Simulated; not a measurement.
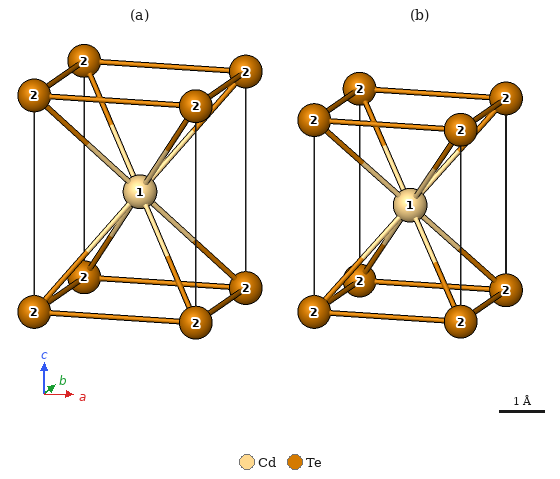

The structure of crystalline CdTe (built on the CuAu (L1_0)_123 type) (coarse preliminary run) before (left) and after (right) a relaxation, at one scale.

A ball-and-stick model of the cell of the calculation, seen slightly off an axis.

Case: CuAu (L1_0) type (P4/mmm, No. 123).

These are results of an electronic-structure code, DFT r2SCAN, scalar-relativistic, plane waves, PAW, not measurements. Settings: plane-wave cutoff 500 eV; k-point mesh 4 × 4 × 4; occupations gaussian; smearing width 0.1 eV; no spin polarisation; cell and atoms relaxed; force threshold 0.04 eV/Å; at most 70 steps.

Describe what moved and what it gained.

Answer. The energy falls by 313 meV per atom in 4 accepted moves (5 points after the start). All forces vanish by symmetry, so only the cell relaxes. Pressure: −7.24 GPa at the start and 0.04 GPa at the end. At 1 point the geometry stayed and the basis and grid were re-selected for the new cell (energy shift of 1.2 meV per atom at most each time). No atom moves by more than 0.005 Å relative to the cell. The drawn cell changes as follows: a = b 3.809 → 3.453 Å (−9.3 %), c 4.992 → 4.423 Å (−11.4 %); the volume changes by −27.2 %. Near-neighbour distances that change, for instance: Cd1–Te2 3.672 → 3.294 Å, Te2–Te2 3.809 → 3.453 Å. The space group stays P4/mmm (No. 123).

Limits of the set-up: the k-point mesh is coarse for a cell with partly filled bands.

Timing: the r2SCAN cell relaxation behind this (2 atoms in its input) took 15 s (wall time) on one thread of Intel Xeon 6975P-C (Granite Rapids), with a peak memory of 0.56 GiB. Launch command: `dft run input.yaml --threads 1 --pin off --max-ram 3072MiB --backend cpu --events-out ev --progress --plain --runs-dir out`. The host was shared, so the time is rough. The program was a development build.
